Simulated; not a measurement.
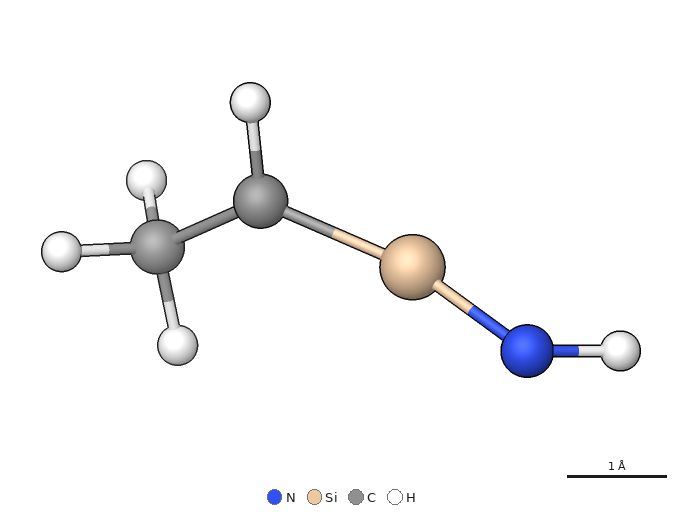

Figure made from data computed with an electronic-structure code.

Ball-and-stick drawing of a structure. Every bond is drawn as one stick, whatever its order.

Identify the structure.

Formula C₂H₅NSi. Coordination: 1 N bent; 1 Si bent; 1 C trigonal planar; 1 C tetrahedral.

Timing: the PBE0-D4/def2-TZVP run behind this (9 atoms in its input) took 35 s of wall time on 2 threads of Arm Neoverse V2. The host was shared, so the time is rough. The program was a development build.
